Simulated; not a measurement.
# Run report: O, geometry relaxation

The run: geometry relaxation of O (P6₃/mmc, 2 atoms in the cell). Method and program: DFT, PBE, all-electron LAPW, scalar-relativistic, no spin polarisation.

It belongs to a series of runs on one base structure; here: hcp relaxed under pressure, LAPW. Figures and captions count atoms from 1; the log counts them from 0 in places.

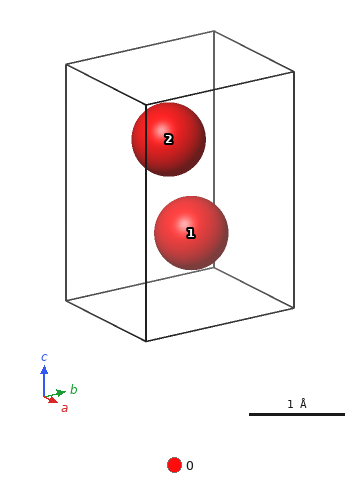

The input geometry (ball-and-stick view of the cell of the calculation, seen slightly off an axis; atoms are numbered from 1 in the order of the input).

Results in brief

```csv
quantity,value
outcome,converged
space group (tolerance 0.01 Å),P6₃/mmc (194)
electrons in bands (core shells apart),16
free energy,−4087.1427 eV
Fermi energy,9.063 eV
pressure,53.99 GPa
final volume,13.02 Å³
largest force (length of the vector) at the end,under 0.001 eV/Å
final cell,"a = 2.435 Å, b = 2.435 Å, c = 2.534 Å, α = 90.00°, β = 90.00°, γ = 120.00°"
hardware,"1 thread of Intel Xeon (Sapphire Rapids), 64 GiB of memory available, shared host"
wall time,25 s
peak memory,0.46 GiB
```

Notes

The cell was relaxed to the target pressure of the input; what is minimised is then the enthalpy E + pV.

The input
```yaml
crystal:
  lattice:
    - [2.4351403694, 0.0, 0.0]
    - [-1.2175701848, 2.1088934217, 0.0]
    - [0.0, 0.0, 2.5344741378]
  atoms:
    - { symbol: O, position: [0.3333333333, 0.6666666667, 0.25] }
    - { symbol: O, position: [0.6666666667, 0.3333333333, 0.75] }
kpoints:
  mp_grid: { grid: [19, 19, 10] }
scf:
  occupations: { method: fermi_dirac, width: 0.08 }
hamiltonian:
  xc: pbe
  pseudopotentials: { kind: all_electron, lapw: { basis_error: 0.0005 } }
output:
  forces: true
  stress: true
  eigenvalues: true
relax:
  f_tol: 0.005
  max_steps: 12
  cell: { p_target: 54.0, stress_tol: 0.03 }
```

Run as:
```bash
dft run input.yaml --threads 1 --pin off --max-ram 3584MiB --backend cpu --events-out ev --progress --plain --runs-dir out
```

What the program printed
```
The last accepted step is kept in [file] (removed where the run ends without a failure and the disk answers)
LAPW: plane waves up to 10.655 Å⁻¹, error target 5.0e-4 eV per atom; small_component_spin mean_spin; O in spheres of 0.918 Å, 8 of its electrons in bands, Dirac shells [] (how accurate: hamiltonian.pseudopotentials.lapw.basis_error, Limitations)
Engine: dft, x86_64-unknown-linux-gnu
Pseudopotentials: kind: all_electron
Pseudopotential: O, LAPW, valence charge 8, lapw/all_electron/scalar/gaussian/O, Koelling and Harmon's equation, gaussian nucleus
Functional definition: PBE
  parameter kappa = 0.804
  parameter beta = 0.06672455060314922
  exchange = pbe_x(kappa = kappa, mu = beta*pi^2/3)
  correlation = pbe_c(beta = beta)
Crystal: 2 atoms, lattice volume = 13.016 Å³
Basis set: ecut = 432.5594308759056 eV, 255 PW (Γ), exchange–correlation at level 2
Bands: 12, of which v1, the nominal top of the filled ones, is band 8 counted from 1 (7 counted from 0)
Symmetry: 24 space group operations
Space group: P63/mmc (ITA 194), of the structure as read, at distance tolerance 2.4e-5 Å
k-points: 240 of 3610
Non-local potential: O, projectors of the file, none
Initial density: superposition of atomic densities (chi_scale 0.1, normalization cell)
Initial wavefunctions: plane waves of lowest kinetic energy (no species holds an atomic orbital)
Functional: x = pbe(κ = 0.804, μ = 0.2195149727645171), c = pbe(β = 0.06672455060314922)
iter 1 solved again at ethr=2.03e-4 eV; its pass at ethr=1.00e-1 eV (dr2=3.24e-2 eV) is discarded
SCF iter   1: F=—  HF=-4087.157742 eV  |F-HF|=—  |Δ(HF+E_count)|=         —  Δρ=2.43e-2  dr2=3.24e-2  ethr=2.03e-4  ⟨swp⟩=2.9  Hψ=19706  notcnv=0
preconditioner: auto → none  [metal: Δε(μ)=0.050 eV  Ē_g=19.920 eV  σ=0.080 eV  W_gap=0.16  n_scr=2 (ndim 8)  ℏωp=35.7 eV  f_vac=0.000  D(μ)=1.04/eV (n_scr^D=8)  sad-step TF]
SCF iter   2: F=—  HF=-4087.140539 eV  |F-HF|=—  |Δ(HF+E_count)|=   1.72e-2  Δρ=1.35e-2  dr2=1.14e-2  ethr=2.03e-4  ⟨swp⟩=2.0  Hψ=8272  notcnv=0
iter 3 solved again at ethr=3.99e-6 eV; its pass at ethr=7.11e-5 eV (dr2=6.38e-4 eV) is discarded
SCF iter   3: F=—  HF=-4087.142239 eV  |F-HF|=—  |Δ(HF+E_count)|=   1.70e-3  Δρ=2.88e-3  dr2=6.38e-4  ethr=3.99e-6  ⟨swp⟩=2.0  Hψ=14619  notcnv=0
SCF iter   4: F=—  HF=-4087.142883 eV  |F-HF|=—  |Δ(HF+E_count)|=         —  Δρ=1.39e-4  dr2=6.70e-7  ethr=3.99e-6  ⟨swp⟩=2.1  Hψ=8290  notcnv=0
the basis was enlarged: its passes take 39.8 KiB over the memory plan, 1 of 1 planned eigensolver slots
SCF iter   5: F=-4087.142892 eV  HF=-4087.142892 eV  |F-HF|=1.97e-7  |Δ(HF+E_count)|=   8.49e-6  Δρ=3.04e-5  dr2=4.22e-8  ethr=4.19e-9  ⟨swp⟩=3.0  Hψ=9818  notcnv=0
SCF 1 converged in 5 iterations: F = -4087.142892 eV  dr2 = 4.22e-8
relax step   1: F+E_penalty+E_count = -4087.14289197 eV  Δ(F+E_penalty+E_count) = +0.000e0 eV  max|allowed force component| = 5.667e-17 eV/Å  Δτ_max = 0.0000 Å  P = +53.964 GPa  Ω = 13.016 Å³  (5 SCF iters, accepted)
Crystal: 2 atoms, lattice volume = 13.015 Å³
Basis set: ecut = 432.5706442812692 eV, 255 PW (Γ), exchange–correlation at level 2
Initial density: handed on by an earlier stage of this run
Initial wavefunctions: those handed on with the density
iter 1 solved again at ethr=8.49e-10 eV; its pass at ethr=1.00e-1 eV (dr2=1.36e-7 eV) is discarded
SCF iter   1: F=—  HF=-4087.142715 eV  |F-HF|=—  |Δ(HF+E_count)|=         —  Δρ=3.12e-5  dr2=5.37e-8  ethr=8.49e-10  ⟨swp⟩=4.6  Hψ=17700  notcnv=0
preconditioner: auto → none  [metal: Δε(μ)=0.010 eV  Ē_g=19.926 eV  σ=0.080 eV  W_gap=0.03  n_scr=2 (ndim 8)  ℏωp=35.7 eV  f_vac=0.000  D(μ)=0.97/eV (n_scr^D=8)]
SCF iter   2: F=-4087.142722 eV  HF=-4087.142722 eV  |F-HF|=6.08e-8  |Δ(HF+E_count)|=   7.45e-6  Δρ=1.67e-5  dr2=1.45e-8  ethr=3.36e-10  ⟨swp⟩=3.0  Hψ=8830  notcnv=0
SCF 2 converged in 2 iterations: F = -4087.142722 eV  dr2 = 1.45e-8
relax step   2: F+E_penalty+E_count = -4087.14272209 eV  Δ(F+E_penalty+E_count) = +1.699e-4 eV  max|allowed force component| = 2.082e-17 eV/Å  Δτ_max = 0.0000 Å  P = +53.994 GPa  Ω = 13.015 Å³  (2 SCF iters, accepted)
iter 1 solved again at ethr=9.01e-11 eV; its pass at ethr=1.00e-1 eV (dr2=1.44e-8 eV) is discarded
SCF iter   1: F=—  HF=-4087.142715 eV  |F-HF|=—  |Δ(HF+E_count)|=         —  Δρ=1.67e-5  dr2=1.44e-8  ethr=9.01e-11  ⟨swp⟩=3.0  Hψ=14869  notcnv=0
SCF iter   2: F=-4087.142722 eV  HF=-4087.142722 eV  |F-HF|=1.83e-8  |Δ(HF+E_count)|=   7.36e-6  Δρ=9.31e-6  dr2=4.45e-9  ethr=9.01e-11  ⟨swp⟩=3.0  Hψ=9769  notcnv=0
SCF 3 converged in 2 iterations: F = -4087.142722 eV  dr2 = 4.45e-9
relax step   3: F+E_penalty+E_count = -4087.14272203 eV  Δ(F+E_penalty+E_count) = +6.209e-8 eV  max|allowed force component| = 2.429e-17 eV/Å  Δτ_max = 0.0000 Å  P = +53.994 GPa  Ω = 13.015 Å³  stress off target by 1.58e-2 GPa  SCF on the basis re-selected at this cell (its energy is not comparable with the rows above)  (2 SCF iters)
```

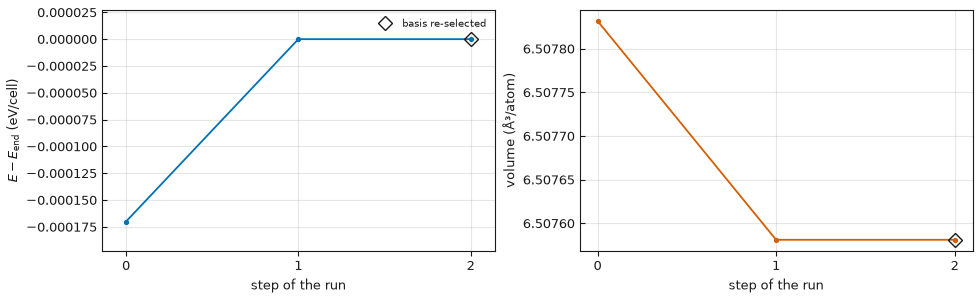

Progress of the relaxation, step by step (the first geometry is step 0 here and step 1 in the log). After 1 geometry step the energy has risen by 0.2 meV per cell of the calculation. All forces vanish by symmetry, so only the cell relaxes. The pressure goes from 53.96 to 53.99 GPa. The atoms keep their places (all moves are under 0.005 Å). The lattice vectors keep their values. The space group stays P6_3/mmc (No. 194). A last SCF at the same geometry on a re-selected plane-wave basis shifts the energy by next to nothing (0.0 meV per cell of the calculation). (Atoms are counted from 1 in the order of the input.)

```
basis re-selected at this cell: Δ(F+E_penalty+E_count) = +6.209e-8 eV, ΔP = -0.000 GPa vs the last step (what re-selecting the basis moved, after the strain that the cell walked since its last selection, with what the two solves' SCF thresholds leave and, on support functions, any second-order correction that the steps lacked; it is no measure of the basis error at this ecutwfc). This SCF's stress stands 1.58e-2 GPa from its target on what of the cell is left free (relax.cell.stress_tol is 3.00e-2 GPa) and its largest allowed force component is 2.43e-17 eV/Å (relax.f_tol is 5.00e-3 eV/Å): within both
SCF converged after 2 iterations
Free energy (F): -4087.142722 eV
Harris-Foulkes:  -4087.142722 eV  (|F-HF|=1.83e-8)
Internal energy: -4087.121405 eV  (E = F + TS)
E sigma→0 (E₀):  -4087.132063 eV
Entropy (-TS):   -0.021317 eV (-10.659 meV/atom)
Fermi energy:    9.063298 eV
--- Per-component energies (eV) ---
  E_band       = -1997.093083
  E_kinetic    = 4093.549617
  E_xc         = -458.173477
  E_electrostatic = -7722.497545  (all electrons and nuclei)
  E_smearing   = -0.021317  (= −TS)
  E_closure    = 0.000000  (closes the sum)
  E_atoms      = -4081.807007  (free atoms, spherical and without spin; not in F)
  Σ components = -4087.142722   (vs F -4087.142722, Δ=0.00e0)
  Basis errors (estimates in eV, not in F): energy 2.1e-4 per atom: plane waves 1.9e-4 (1.0e-4 summed), levels above the bands 5.9e-133, relativity 2.6e-8, radial functions 1.4e-5, core shells 0.0e0; eigenvalues (radial functions only) 2.5e-4; not estimated: angular momenta, meshes, grids; target (lapw.basis_error) 5.0e-4; muffin-tin radii O 0.918 Å
--- Forces (eV/Å), atoms counted from 1 ---
  atom   1  O     -0.00000000     0.00000000     0.00000000
  atom   2  O      0.00000000    -0.00000000     0.00000000
  max |Σ_I F_I| component: 1.16e-17 eV/Å
--- Stress (GPa, compression-positive) ---
       53.998353      -0.000000       0.000000
       -0.000000      53.998353      -0.000000
        0.000000      -0.000000      53.984211
  P = ⅓ Tr σ = 53.9936 GPa (539.936 kbar)
--- Band table (eV; the first three rows and the last of 240) ---
  k-point 0: bands = ["-499.2033", "-499.2033", "-15.5361", "-3.9892", "2.4778", "5.9552", "5.9552", "9.8938", "9.8938", "12.1253", "26.1940", "26.9021"]
  k-point 1: bands = ["-499.2033", "-499.2033", "-15.3637", "-4.6372", "2.9684", "6.0582", "6.0582", "9.8169", "9.8169", "11.8866", "26.6848", "27.0915"]
  k-point 2: bands = ["-499.2033", "-499.2033", "-14.8499", "-6.1430", "4.0548", "6.3576", "6.3576", "9.5835", "9.5835", "11.2213", "27.6304", "27.9892"]
  k-point 239: bands = ["-499.2033", "-499.2033", "-8.4603", "-8.4603", "0.4566", "0.4566", "4.5350", "4.5350", "12.0456", "12.0456", "30.3137", "30.3137"]
--- Relaxed structure (2 steps of the walk, 2 accepted, 1 SCFs on fresh bases) ---
  F+E_penalty+E_count = -4087.14272203 eV   max|allowed force component| = 2.429e-17 eV/Å   (the final SCF, on the basis selected at the relaxed cell)
  cell:  # Å, volume = 13.0152 Å³
    - [2.4352716621236272, 5.7738154179811694e-11, -4.180893192277486e-21]
    - [-1.2176358311118163, 2.109007124486546, 2.090446596224703e-21]
    - [-4.351439367454437e-21, 1.383401551406207e-34, 2.5341023237319367]
  atoms:
    - { symbol: O, position: [0.33333333333333326, 0.6666666666666664, 0.24999999999999992] }
    - { symbol: O, position: [0.6666666666666665, 0.33333333333333315, 0.7499999999999998] }
```

Trajectory as extended XYZ (Å, eV, eV/Å), 3 frames, from step=1 to step=3
```
2
Lattice="2.4351 0.0000 0.0000 -1.2176 2.1089 0.0000 0.0000 0.0000 2.5345" Properties=species:S:1:pos:R:3:forces:R:3 step=1 energy=-4087.14289 pressure_GPa=53.96
O     0.0000    1.4059    0.6336    0.0000   0.0000   0.0000
O     1.2176    0.7030    1.9009    0.0000   0.0000   0.0000
2
Lattice="2.4353 0.0000 0.0000 -1.2176 2.1090 0.0000 0.0000 0.0000 2.5341" Properties=species:S:1:pos:R:3:forces:R:3 step=2 energy=-4087.14272 pressure_GPa=53.99
O     0.0000    1.4060    0.6335    0.0000   0.0000   0.0000
O     1.2176    0.7030    1.9006    0.0000   0.0000   0.0000
2
Lattice="2.4353 0.0000 0.0000 -1.2176 2.1090 0.0000 0.0000 0.0000 2.5341" Properties=species:S:1:pos:R:3:forces:R:3 step=3 energy=-4087.14272 pressure_GPa=53.99
O     0.0000    1.4060    0.6335    0.0000   0.0000   0.0000
O     1.2176    0.7030    1.9006    0.0000   0.0000   0.0000
```
